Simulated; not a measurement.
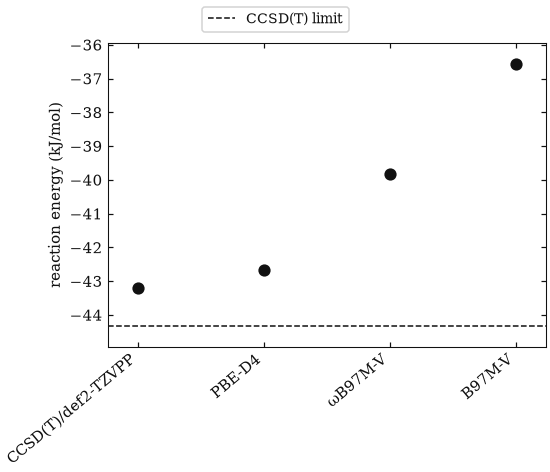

Electronic reaction energy of C₂H₆BCl (BCCCl) + GeH₄ ([GeH4]) → CH₇BGe (B[CH2][GeH3]) + CH₃Cl (CCl) (SMILES in brackets) at several levels (functionals in def2-TZVPP unless a basis is named), isolated molecules at PBE0-D4 triple-zeta geometries, minima by their frequencies, no zero-point or thermal terms. The line is frozen-core CCSD(T) at the basis limit (MP2 extrapolated from triple and quadruple zeta, plus CCSD(T) less MP2 in a smaller set). The distance of CCSD(T)/def2-TZVPP to the limit includes basis error.

Q: What do zero-point energy and temperature add?

A: Zero-point change 6.2 kJ/mol; at 298.15 K and 1 bar the CCSD(T) limit plus thermal terms gives an enthalpy of reaction of −37.7 and a free energy of −45.9 kJ/mol (harmonic PBE0-D4 modes, ideal gas).

Q: What range do the values span, the line included?

A: From −44.3 kJ/mol (CCSD(T) limit) to −36.6 kJ/mol (B97M-V).

Known limits of this run: no scalar relativity up to krypton; outer-core shells are correlated without core-valence functions, which makes the correlated values less sure; one conformer of each flexible molecule.
